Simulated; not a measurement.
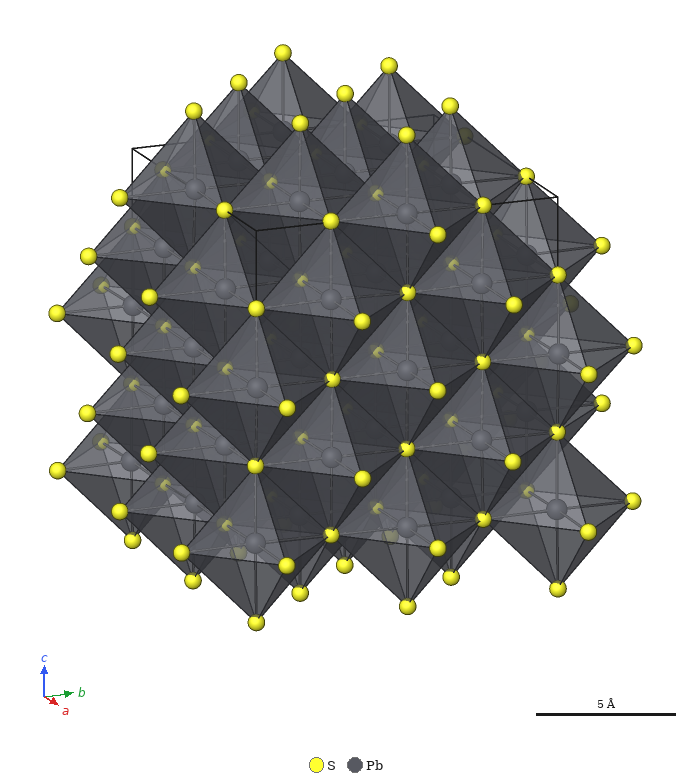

Figure 1. The starting structure (polyhedral view of the cell of the calculation, seen slightly off an axis; polyhedra are completed across the faces of the cell). An atom can appear more than once, as a periodic image.

# Run report: Pb32S33 (charge −1), geometry relaxation (part 1 of 3)

- system: Pb32S33 (defect cell, 65 atoms in the cell, total charge −1)
- method: DFT, PBEsol, PAW, plane waves

What the program printed:
```
Pseudopotentials: kind: paw
Functional definition: PBEsol
  exchange = pbesol_x
  correlation = pbesol_c
Crystal: 65 atoms, lattice volume = 1643.032 Å³
Basis set: ecut = 420 eV, 31967 PW (Γ), exchange–correlation on 160×160×160 points (8 copies of the dense FFT grid, shifted against one another)
Bands: 390, of which v1, the nominal top of the filled ones, is band 324 counted from 1 (323 counted from 0)
Symmetry: 1 space group operations
k-points: 1
Non-local potential: S, projectors of the file, l = 0: 2, l = 1: 2, l = 2: 2
Non-local potential: Pb, projectors of the file, l = 0: 2, l = 1: 2, l = 2: 2, l = 3: 2
PAW form: soft (Blöchl's): semilocal exchange-correlation on the pseudo side does not see the compensation charge
PAW frozen core: S, regenerated for the run's functional, and the local potential with it (the file was generated under x = pbe(κ = 0.804, μ = 0.2195149727645171), c = pbe(β = 0.06672455060314922))
PAW frozen core: Pb, regenerated for the run's functional, and the local potential with it (the file was generated under x = pbe(κ = 0.804, μ = 0.2195149727645171), c = pbe(β = 0.06672455060314922))
PAW one-centre angular grid: S, 110 points (default); XC on 64 Gauss nodes
PAW one-centre angular grid: Pb, 590 points (default); XC on 64 Gauss nodes
Initial density: superposition of atomic densities (chi_scale 0.1, normalization cell)
Starting moments: Σ|m| = 1.001 μB on 13 of 65 sites
Initial wavefunctions: pseudopotential atomic-orbital guess
Functional: x = pbesol(κ = 0.804, μ = 0.12345679012345678), c = pbesol(β = 0.046)
SCF iter   1: F=—  HF=-405391.761133 eV  |F-HF|=—  |Δ(HF+E_count)|=         —  Δρ=1.77e-2 (↑1.76e-2 ↓1.77e-2)  dr2=4.58e1  dr2_m=2.16e-2  M=0.263 μB ∫|m|=0.284 μB  β_m=0.30  ethr=3.10e-3  ⟨swp⟩=8.0  Hψ=4046  notcnv=0  defer=51
preconditioner: auto → Kerker (q_TF=auto, 2.336 Å⁻¹)  [metal: Δε(μ)=0.010 eV  Ē_g=13.686 eV  σ=0.010 eV  W_gap=0.26  n_scr=364 (ndim 8)  ℏωp=23.3 eV  f_vac=0.000  D(μ)=48.73/eV (n_scr^D=340)]
spin=Collinear: Kerker preconditioning applied to the charge; magnetization (m = ρ↑ − ρ↓) channel mixes plain (no charge-response kernel on spin).
SCF iter   2: F=—  HF=-405384.489194 eV  |F-HF|=—  |Δ(HF+E_count)|=    7.27e0  Δρ=1.23e-2 (↑1.22e-2 ↓1.23e-2)  dr2=2.25e1  dr2_m=1.09e-2  M=0.237 μB ∫|m|=0.256 μB  β_m=0.30  ethr=3.10e-3  ⟨swp⟩=3.0  Hψ=942  notcnv=0  defer=103
SCF iter   3: F=—  HF=-405378.214306 eV  |F-HF|=—  |Δ(HF+E_count)|=    6.27e0  Δρ=4.48e-3 (↑4.48e-3 ↓4.46e-3)  dr2=9.91e-1  dr2_m=5.51e-3  M=0.170 μB ∫|m|=0.248 μB  β_m=0.30  ethr=3.10e-3  ⟨swp⟩=6.0  Hψ=1044  notcnv=0  defer=103
SCF iter   4: F=—  HF=-405378.054985 eV  |F-HF|=—  |Δ(HF+E_count)|=   1.59e-1  Δρ=1.94e-3 (↑1.94e-3 ↓1.94e-3)  dr2=2.64e-1  dr2_m=2.93e-3  M=0.184 μB ∫|m|=0.200 μB  β_m=0.30  ethr=1.53e-4  ⟨swp⟩=5.0  Hψ=1145  notcnv=0  defer=102
SCF iter   5: F=—  HF=-405378.070641 eV  |F-HF|=—  |Δ(HF+E_count)|=   1.57e-2  Δρ=7.06e-4 (↑6.78e-4 ↓7.06e-4)  dr2=2.82e-2  dr2_m=1.56e-3  M=0.176 μB ∫|m|=0.209 μB  β_m=0.30  ethr=4.07e-5  ⟨swp⟩=4.5  Hψ=1546  notcnv=0  defer=102
SCF iter   6: F=—  HF=-405378.064044 eV  |F-HF|=—  |Δ(HF+E_count)|=   6.60e-3  Δρ=2.89e-4 (↑2.88e-4 ↓2.89e-4)  dr2=7.71e-3  dr2_m=7.78e-4  M=0.170 μB ∫|m|=0.183 μB  β_m=0.30  ethr=4.36e-6  ⟨swp⟩=4.0  Hψ=1471  notcnv=0  defer=102
SCF iter   7: F=—  HF=-405378.062884 eV  |F-HF|=—  |Δ(HF+E_count)|=   1.16e-3  Δρ=2.16e-4 (↑2.16e-4 ↓2.04e-4)  dr2=3.89e-3  dr2_m=4.07e-4  M=0.165 μB ∫|m|=0.178 μB  β_m=0.30  ethr=1.19e-6  ⟨swp⟩=2.0  Hψ=999  notcnv=0  defer=102
Mixer restart at iter 7: flushing history
spin-set hold released at iteration 7 (site moments contracting): the magnetisation degrees of freedom join the quasi-Newton model from the next iteration; the mixer history was flushed
SCF iter   8: F=—  HF=-405378.063006 eV  |F-HF|=—  |Δ(HF+E_count)|=   1.22e-4  Δρ=1.63e-4 (↑1.63e-4 ↓1.55e-4)  dr2=3.10e-3  dr2_m=2.15e-4  M=0.161 μB ∫|m|=0.173 μB  β_m=0.65  ethr=6.02e-7  ⟨swp⟩=2.0  Hψ=790  notcnv=0  defer=102
SCF iter   9: F=—  HF=-405378.062993 eV  |F-HF|=—  |Δ(HF+E_count)|=   1.30e-5  Δρ=3.45e-5 (↑3.24e-5 ↓3.45e-5)  dr2=8.58e-4  dr2_m=2.93e-6  M=0.143 μB ∫|m|=0.155 μB  β_m=0.82  ethr=4.79e-7  ⟨swp⟩=2.5  Hψ=934  notcnv=0  defer=102
SCF iter  10: F=—  HF=-405378.062892 eV  |F-HF|=—  |Δ(HF+E_count)|=   1.01e-4  Δρ=1.75e-5 (↑1.75e-5 ↓1.62e-5)  dr2=1.56e-4  dr2_m=9.29e-7  M=0.132 μB ∫|m|=0.142 μB  β_m=0.85  ethr=1.33e-7  ⟨swp⟩=3.0  Hψ=934  notcnv=0  defer=102
SCF iter  11: F=—  HF=-405378.062867 eV  |F-HF|=—  |Δ(HF+E_count)|=   2.55e-5  Δρ=8.27e-6 (↑8.10e-6 ↓8.27e-6)  dr2=2.60e-5  dr2_m=2.44e-7  M=0.122 μB ∫|m|=0.132 μB  β_m=0.92  ethr=2.41e-8  ⟨swp⟩=2.0  Hψ=940  notcnv=0  defer=102
SCF iter  12: F=-405378.062859 eV  HF=-405378.062865 eV  |F-HF|=6.09e-6  |Δ(HF+E_count)|=   1.39e-6  Δρ=4.91e-6 (↑4.57e-6 ↓4.91e-6)  dr2=7.87e-6  dr2_m=1.12e-7  M=0.114 μB ∫|m|=0.123 μB  ethr=3.48e-9  ⟨swp⟩=16.0  Hψ=4809  notcnv=0
SCF 1 converged in 12 iterations: F = -405378.062859 eV  dr2 = 7.87e-6
  greatest PAW one-centre occupation: 0.981 electrons in one spin orbital (limit 2), on the Pb atom at site 37 (counted from 0), in its partial waves of l = 2
relax step   1: F+E_penalty+E_count = -405378.06285915 eV  Δ(F+E_penalty+E_count) = +0.000e0 eV  max|allowed force component| = 8.140e0 eV/Å  Δτ_max = 0.0000 Å  (12 SCF iters, dr2 threshold 2.25e-5 eV, accepted)
Initial density: handed on by an earlier stage of this run
Starting moments: Σ|m| = 1.001 μB on 13 of 65 sites; this step starts from the density that it was given
Initial wavefunctions: those handed on with the density
iter 1 solved again at ethr=3.63e-5 eV; its pass at ethr=3.10e-3 eV (dr2=2.35e-1 eV) is discarded
SCF iter   1: F=—  HF=-405381.464419 eV  |F-HF|=—  |Δ(HF+E_count)|=         —  Δρ=1.48e-3 (↑1.48e-3 ↓1.34e-3)  dr2=2.40e-1  dr2_m=4.60e-4  M=0.113 μB ∫|m|=0.127 μB  β_m=0.30  ethr=3.63e-5  ⟨swp⟩=3.0  Hψ=3650  notcnv=0  defer=110
preconditioner: auto → Kerker (q_TF=auto, 2.336 Å⁻¹)  [metal: Δε(μ)=0.005 eV  Ē_g=13.951 eV  σ=0.010 eV  W_gap=0.11  n_scr=364 (ndim 8)  ℏωp=23.3 eV  f_vac=0.000  D(μ)=49.39/eV (n_scr^D=364)]
spin=Collinear: Kerker preconditioning applied to the charge; magnetization (m = ρ↑ − ρ↓) channel mixes plain (no charge-response kernel on spin).
SCF iter   2: F=—  HF=-405381.438777 eV  |F-HF|=—  |Δ(HF+E_count)|=   2.56e-2  Δρ=1.05e-3 (↑1.05e-3 ↓9.56e-4)  dr2=1.45e-1  dr2_m=2.39e-4  M=0.111 μB ∫|m|=0.124 μB  β_m=0.65  ethr=3.63e-5  ⟨swp⟩=2.0  Hψ=1333  notcnv=0  defer=110
SCF iter   3: F=—  HF=-405381.408789 eV  |F-HF|=—  |Δ(HF+E_count)|=   3.00e-2  Δρ=2.24e-4 (↑2.24e-4 ↓2.24e-4)  dr2=1.78e-2  dr2_m=2.92e-7  M=0.105 μB ∫|m|=0.113 μB  β_m=0.82  ethr=2.23e-5  ⟨swp⟩=4.0  Hψ=1572  notcnv=0  defer=110
SCF iter   4: F=—  HF=-405381.404054 eV  |F-HF|=—  |Δ(HF+E_count)|=   4.74e-3  Δρ=8.74e-5 (↑8.59e-5 ↓8.74e-5)  dr2=2.38e-3  dr2_m=6.34e-7  M=0.097 μB ∫|m|=0.105 μB  β_m=0.91  ethr=2.75e-6  ⟨swp⟩=2.0  Hψ=1446  notcnv=0  defer=110
SCF iter   5: F=—  HF=-405381.403803 eV  |F-HF|=—  |Δ(HF+E_count)|=   2.51e-4  Δρ=3.31e-5 (↑3.27e-5 ↓3.31e-5)  dr2=5.28e-4  dr2_m=8.18e-8  M=0.092 μB ∫|m|=0.099 μB  β_m=0.96  ethr=3.69e-7  ⟨swp⟩=3.0  Hψ=1319  notcnv=0  defer=110
WARN: the starting moments were not kept: the SCF closed with an absolute magnetisation of 8.6e-2 μB, where they sum to 1.001 μB in size (13 sites). That is at most 0.1 of that sum. Measured as dr2_m measures the in/out step, that magnetisation stands 2.6e-5 eV from none, at or under the dr2_threshold of 1.0e-4 eV: it is no larger than a step whose dr2_m would equal this threshold. The system may
relax step   2: F+E_penalty+E_count = -405381.40370526 eV  Δ(F+E_penalty+E_count) = -3.341e0 eV  max|allowed force component| = 3.385e0 eV/Å  Δτ_max = 0.1950 Å  (7 SCF iters, dr2 threshold 1.00e-4 eV, accepted)
preconditioner: auto → Kerker (q_TF=auto, 2.336 Å⁻¹)  [metal: Δε(μ)=0.003 eV  Ē_g=13.940 eV  σ=0.010 eV  W_gap=0.08  n_scr=364 (ndim 8)  ℏωp=23.3 eV  f_vac=0.000  D(μ)=49.67/eV (n_scr^D=364)]
spin=Collinear: Kerker preconditioning applied to the charge; magnetization (m = ρ↑ − ρ↓) channel mixes plain (no charge-response kernel on spin).
the starting moments were not kept: the SCF closed with an absolute magnetisation of 4.5e-2 μB, where they sum to 1.001 μB in size (13 sites). That is at most 0.1 of that sum. Measured as dr2_m measures the in/out step, that magnetisation stands 7.0e-6 eV from none, at or under the dr2_threshold of 1.0e-4 eV: it is no larger than a step whose dr2_m would equal this threshold.
relax step   3: F+E_penalty+E_count = -405383.07729589 eV  Δ(F+E_penalty+E_count) = -1.674e0 eV  max|allowed force component| = 1.251e0 eV/Å  Δτ_max = 0.1891 Å  (7 SCF iters, dr2 threshold 1.00e-4 eV, accepted)
preconditioner: auto → Kerker (q_TF=auto, 2.336 Å⁻¹)  [metal: Δε(μ)=0.002 eV  Ē_g=13.934 eV  σ=0.010 eV  W_gap=0.04  n_scr=364 (ndim 8)  ℏωp=23.3 eV  f_vac=0.000  D(μ)=49.91/eV (n_scr^D=364)]
spin=Collinear: Kerker preconditioning applied to the charge; magnetization (m = ρ↑ − ρ↓) channel mixes plain (no charge-response kernel on spin).
the starting moments were not kept: the SCF closed with an absolute magnetisation of 2.6e-2 μB, where they sum to 1.001 μB in size (13 sites). That is at most 0.1 of that sum. Measured as dr2_m measures the in/out step, that magnetisation stands 2.3e-6 eV from none, at or under the dr2_threshold of 1.0e-4 eV: it is no larger than a step whose dr2_m would equal this threshold.
relax step   4: F+E_penalty+E_count = -405383.38892969 eV  Δ(F+E_penalty+E_count) = -3.116e-1 eV  max|allowed force component| = 2.335e-1 eV/Å  Δτ_max = 0.2000 Å  (6 SCF iters, dr2 threshold 1.00e-4 eV, accepted)
preconditioner: auto → Kerker (q_TF=auto, 2.336 Å⁻¹)  [metal: Δε(μ)=0.001 eV  Ē_g=13.935 eV  σ=0.010 eV  W_gap=0.03  n_scr=364 (ndim 8)  ℏωp=23.3 eV  f_vac=0.000  D(μ)=49.97/eV (n_scr^D=364)]
spin=Collinear: Kerker preconditioning applied to the charge; magnetization (m = ρ↑ − ρ↓) channel mixes plain (no charge-response kernel on spin).
the starting moments were not kept: the SCF closed with an absolute magnetisation of 1.0e-2 μB, where they sum to 1.001 μB in size (13 sites). That is at most 0.1 of that sum. Measured as dr2_m measures the in/out step, that magnetisation stands 3.6e-7 eV from none, at or under the dr2_threshold of 3.4e-6 eV: it is no larger than a step whose dr2_m would equal this threshold.
relax step   5: F+E_penalty+E_count = -405383.34854142 eV  Δ(F+E_penalty+E_count) = +4.039e-2 eV  max|allowed force component| = 3.314e-1 eV/Å  Δτ_max = 0.2000 Å  (8 SCF iters, dr2 threshold 3.41e-6 eV, rejected (line search))
preconditioner: auto → Kerker (q_TF=auto, 2.336 Å⁻¹)  [metal: Δε(μ)=0.000 eV  Ē_g=13.940 eV  σ=0.010 eV  W_gap=0.01  n_scr=364 (ndim 8)  ℏωp=23.3 eV  f_vac=0.000  D(μ)=50.00/eV (n_scr^D=364)]
spin=Collinear: Kerker preconditioning applied to the charge; magnetization (m = ρ↑ − ρ↓) channel mixes plain (no charge-response kernel on spin).
the starting moments were not kept: the SCF closed with an absolute magnetisation of 2.8e-3 μB, where they sum to 1.001 μB in size (13 sites). That is at most 0.1 of that sum. Measured as dr2_m measures the in/out step, that magnetisation stands 2.6e-8 eV from none, at or under the dr2_threshold of 1.0e-7 eV: it is no larger than a step whose dr2_m would equal this threshold.
relax step   6: F+E_penalty+E_count = -405383.42081165 eV  Δ(F+E_penalty+E_count) = -3.188e-2 eV  max|allowed force component| = 4.319e-2 eV/Å  Δτ_max = 0.1000 Å  (10 SCF iters, accepted)
preconditioner: auto → Kerker (q_TF=auto, 2.336 Å⁻¹)  [metal: Δε(μ)=0.000 eV  Ē_g=13.935 eV  σ=0.010 eV  W_gap=0.00  n_scr=364 (ndim 8)  ℏωp=23.3 eV  f_vac=0.000  D(μ)=50.00/eV (n_scr^D=364)]
spin=Collinear: Kerker preconditioning applied to the charge; magnetization (m = ρ↑ − ρ↓) channel mixes plain (no charge-response kernel on spin).
the starting moments were not kept: the SCF closed with an absolute magnetisation of 1.2e-3 μB, where they sum to 1.001 μB in size (13 sites). That is at most 0.1 of that sum. Measured as dr2_m measures the in/out step, that magnetisation stands 4.7e-9 eV from none, at or under the dr2_threshold of 1.0e-7 eV: it is no larger than a step whose dr2_m would equal this threshold.
relax step   7: F+E_penalty+E_count = -405383.42229163 eV  Δ(F+E_penalty+E_count) = -1.480e-3 eV  max|allowed force component| = 3.103e-2 eV/Å  Δτ_max = 0.0326 Å  (8 SCF iters, accepted)
preconditioner: auto → Kerker (q_TF=auto, 2.336 Å⁻¹)  [metal: Δε(μ)=0.000 eV  Ē_g=13.940 eV  σ=0.010 eV  W_gap=0.00  n_scr=364 (ndim 8)  ℏωp=23.3 eV  f_vac=0.000  D(μ)=50.00/eV (n_scr^D=364)]
spin=Collinear: Kerker preconditioning applied to the charge; magnetization (m = ρ↑ − ρ↓) channel mixes plain (no charge-response kernel on spin).
the starting moments were not kept: the SCF closed with an absolute magnetisation of 4.2e-4 μB, where they sum to 1.001 μB in size (13 sites). That is at most 0.1 of that sum. Measured as dr2_m measures the in/out step, that magnetisation stands 5.9e-10 eV from none, at or under the dr2_threshold of 1.0e-7 eV: it is no larger than a step whose dr2_m would equal this threshold.
relax step   8: F+E_penalty+E_count = -405383.42675575 eV  Δ(F+E_penalty+E_count) = -4.464e-3 eV  max|allowed force component| = 1.340e-1 eV/Å  Δτ_max = 0.1478 Å  (10 SCF iters, accepted)
preconditioner: auto → Kerker (q_TF=auto, 2.336 Å⁻¹)  [metal: Δε(μ)=0.000 eV  Ē_g=13.936 eV  σ=0.010 eV  W_gap=0.00  n_scr=364 (ndim 8)  ℏωp=23.3 eV  f_vac=0.000  D(μ)=50.00/eV (n_scr^D=364)]
spin=Collinear: Kerker preconditioning applied to the charge; magnetization (m = ρ↑ − ρ↓) channel mixes plain (no charge-response kernel on spin).
the starting moments were not kept: the SCF closed with an absolute magnetisation of 1.7e-4 μB, where they sum to 1.001 μB in size (13 sites). That is at most 0.1 of that sum. Measured as dr2_m measures the in/out step, that magnetisation stands 9.9e-11 eV from none, at or under the dr2_threshold of 9.3e-6 eV: it is no larger than a step whose dr2_m would equal this threshold.
relax step   9: F+E_penalty+E_count = -405383.43104488 eV  Δ(F+E_penalty+E_count) = -4.289e-3 eV  max|allowed force component| = 7.754e-2 eV/Å  Δτ_max = 0.0168 Å  (6 SCF iters, dr2 threshold 9.27e-6 eV, accepted)
spin=Collinear: Kerker preconditioning applied to the charge; magnetization (m = ρ↑ − ρ↓) channel mixes plain (no charge-response kernel on spin).
the starting moments were not kept: the SCF closed with an absolute magnetisation of 1.5e-4 μB, where they sum to 1.001 μB in size (13 sites). That is at most 0.1 of that sum. Measured as dr2_m measures the in/out step, that magnetisation stands 7.2e-11 eV from none, at or under the dr2_threshold of 2.0e-6 eV: it is no larger than a step whose dr2_m would equal this threshold.
relax step  10: F+E_penalty+E_count = -405383.44033015 eV  Δ(F+E_penalty+E_count) = -9.285e-3 eV  max|allowed force component| = 1.173e-1 eV/Å  Δτ_max = 0.2000 Å  (7 SCF iters, dr2 threshold 2.01e-6 eV, accepted)
preconditioner: auto → Kerker (q_TF=auto, 2.336 Å⁻¹)  [metal: Δε(μ)=0.000 eV  Ē_g=13.941 eV  σ=0.010 eV  W_gap=0.00  n_scr=364 (ndim 8)  ℏωp=23.3 eV  f_vac=0.000  D(μ)=50.00/eV (n_scr^D=364)]
spin=Collinear: Kerker preconditioning applied to the charge; magnetization (m = ρ↑ − ρ↓) channel mixes plain (no charge-response kernel on spin).
the starting moments were not kept: the SCF closed with an absolute magnetisation of 3.6e-4 μB, where they sum to 1.001 μB in size (13 sites). That is at most 0.1 of that sum. Measured as dr2_m measures the in/out step, that magnetisation stands 4.3e-10 eV from none, at or under the dr2_threshold of 4.6e-6 eV: it is no larger than a step whose dr2_m would equal this threshold.
relax step  11: F+E_penalty+E_count = -405383.44670460 eV  Δ(F+E_penalty+E_count) = -6.374e-3 eV  max|allowed force component| = 5.368e-2 eV/Å  Δτ_max = 0.0548 Å  (7 SCF iters, dr2 threshold 4.61e-6 eV, accepted)
spin=Collinear: Kerker preconditioning applied to the charge; magnetization (m = ρ↑ − ρ↓) channel mixes plain (no charge-response kernel on spin).
the starting moments were not kept: the SCF closed with an absolute magnetisation of 6.3e-5 μB, where they sum to 1.001 μB in size (13 sites). That is at most 0.1 of that sum. Measured as dr2_m measures the in/out step, that magnetisation stands 1.2e-11 eV from none, at or under the dr2_threshold of 1.0e-7 eV: it is no larger than a step whose dr2_m would equal this threshold.
```

Timing: the PBEsol relaxation behind this (65 atoms in its input) took 29 s on one NVIDIA H100 GPU, with 4 threads of AMD EPYC 7R13. Launch command: `dft run in.yaml --threads 4 --pin off --max-ram 42750MiB --runs-dir r --events-out ev --progress --plain --backend cuda --devices 0, --max-vram 37GiB`. The host was shared with other jobs. The program was a development build.
